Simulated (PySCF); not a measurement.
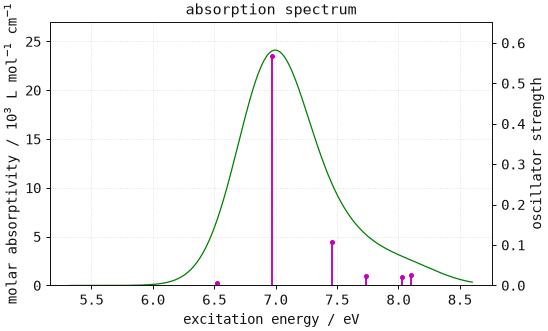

Computed absorption of C₅H₁₂Si, SMILES C=C[Si](C)(C)C. Vertical TDDFT excitations, CAM-B3LYP/def2-SVPD (IEF-PCM chloroform) with PySCF 2.14.0, at a PBE0-D3(BJ)/def2-SVP geometry (no frequency check). Only the first 6 singlet excitations are included; each is broadened by a Gaussian of 1/e half-width 0.40 eV. Sticks give oscillator strengths (right axis).

Does any vertical transition fall in the visible?

Answer. No singlet lies below 3.1 eV (beyond 400 nm), so at this level no vertical transition falls in the visible.

List the transitions behind the spectrum.

Answer.
```csv
state,E (eV),λ (nm),f,main character
S1,6.52,190,0.006,HOMO−1 → LUMO (94 %)
S2,6.97,178,0.567,HOMO → LUMO (96 %)
S3,7.46,166,0.109,HOMO → LUMO+1 (71 %)
S4,7.74,160,0.022,HOMO−2 → LUMO (93 %)
S5,8.03,154,0.022,HOMO → LUMO+2 (47 %)
S6,8.10,153,0.025,HOMO−3 → LUMO (62 %)
```

Caveats: core orbitals are frozen in the response.

The TDDFT CAM-B3LYP/def2-SVPD run behind this (18 atoms in its input) took 58 s (wall time) on one thread (processor not recorded).
